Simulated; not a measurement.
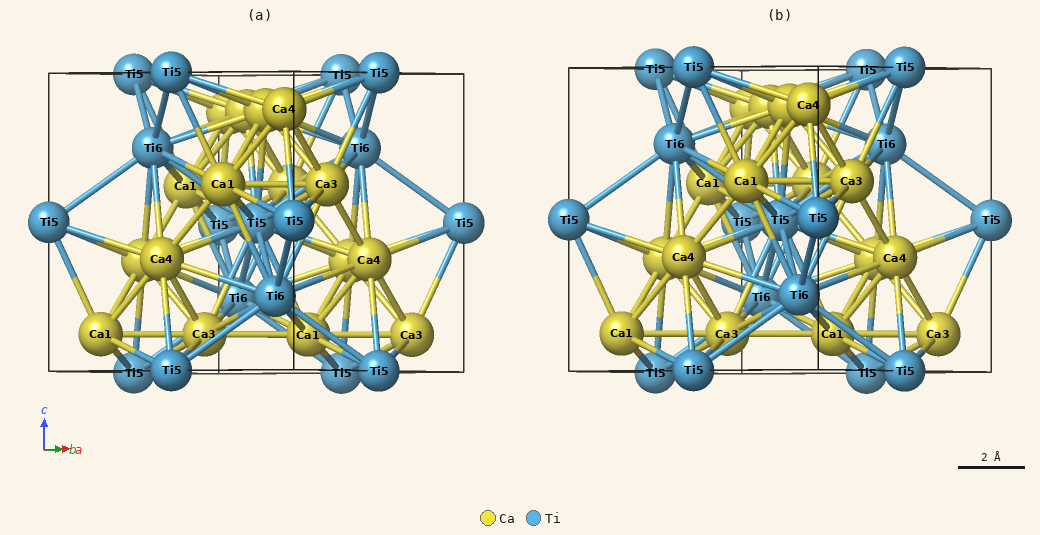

The structure of crystalline Ca$_{2}$Ti (a generated structure, set up in Fd-3m) before (left) and after (right) a relaxation, at one scale.

Style: ball-and-stick. Shown: the conventional cell (4 times the calculation's cell), from a free direction. Lengths and directions refer to the drawn axes.

Level of theory: DFT PBE, scalar-relativistic, plane waves, PAW. Set-up: plane-wave cutoff 420 eV; k-point mesh 8 × 8 × 8; occupations gaussian; smearing width 0.1 eV; collinear spin; cell and atoms relaxed; force threshold 0.01 eV/Å; at most 80 steps.

Describe what moved and what it gained.

Answer. After 2 accepted moves (3 points after the start) the energy has fallen by 6.2 meV per atom. All forces vanish by symmetry, so only the cell relaxes. Pressure: 1.18 GPa at the start and 0.04 GPa at the end. At 1 point the geometry stayed and the basis and grid were re-selected for the new cell (energy shift of 0.1 meV per atom at most each time). The atoms keep their places relative to the cell (all moves are under 0.005 Å). The drawn cell changes as follows: a = b = c 9.100 → 9.261 Å (+1.8 %); the volume changes by +5.4 %. Among the contacts that change: Ti–Ti 3.941 → 4.010 Å, Ca–Ti 3.773 → 3.839 Å, Ca–Ca 3.217 → 3.274 Å. The space group stays Fd-3m (No. 227). The run may lie on a higher electronic state than the lowest, so the end point isn't shown to be the ground-state structure.

The PBE cell relaxation behind this (6 atoms in its input) took 2.2 min on one thread of Arm Neoverse V2, with a peak memory of 0.69 GiB. The command was `dft run input.yaml --threads 1 --pin off --max-ram 2048MiB --backend cpu --events-out ev --progress --plain --runs-dir out`. The host was shared, so the time is rough. The program was a development build.
